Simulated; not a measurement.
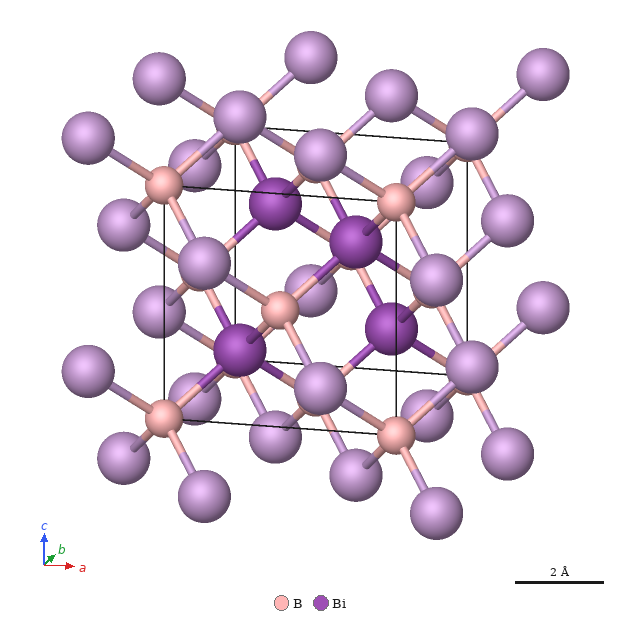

Shown here is a ball-and-stick view of the crystal, taken slightly off an axis. The edges of the drawn cell (a repeat of the simulation cell) are marked. Outside the box, the atoms bonded to those within are drawn, in fainter colours.

BiB, a = 5.490 Å, b = 5.490 Å, c = 5.490 Å, α = 90.00°, β = 90.00°, γ = 88.70°. Strictly the space group is Imm2 (No. 44, within 0.01 Å). It is a distorted form of a face-centred cubic structure, space group F-43m (No. 216) within 0.25 Å: zinc blende (sphalerite type). Starting structure: a structure type filled with these elements by a generator (whether the compound takes this form wasn't checked). The cell was then strained or its atoms displaced on purpose. A calculation with the program used it as input.

This one geometry was computed with an electronic-structure code (DFT, plane waves, PAW) at three levels of theory: r2SCAN, HSE06 and PBE. It was relaxed with r2SCAN and then strained.

Q: Which level gives the highest pressure at this volume, and what does that say about its equilibrium volume?

A: Highest: PBE (1.3 GPa), which points to the largest equilibrium volume. Lowest, with the smallest volume: HSE06 (-1.8 GPa). Levels within 0.5 GPa of each other can't be told apart.

Q: How does the band gap change with the level of theory?

A: PBE: a gap of 0.20 eV, direct; r2SCAN: a gap of 0.29 eV, direct; HSE06: a gap of 0.75 eV, indirect.

Q: Collect the results in a table.

A:
| level | cutoff (eV) | k-mesh of the run's cell | gap (eV) | pressure (GPa) |
| --- | --- | --- | --- | --- |
| r2SCAN | 500 | 8×8×8 | 0.29 | 0.0 |
| HSE06 | 420 | 6×6×6 | 0.75 | -1.8 |
| PBE | 420 | 8×8×8 | 0.20 | 1.3 |

Gaps are taken on the k-mesh, the band path or extra points of each run.

Wall times with 2 atoms in the input: PBE single point, 1.9 s; r2SCAN single point, 3.9 s; HSE06 single point, 35 s. They ran on 4 threads (processor not recorded). The times give a sense of scale, and aren't a controlled comparison. The program was a development build.
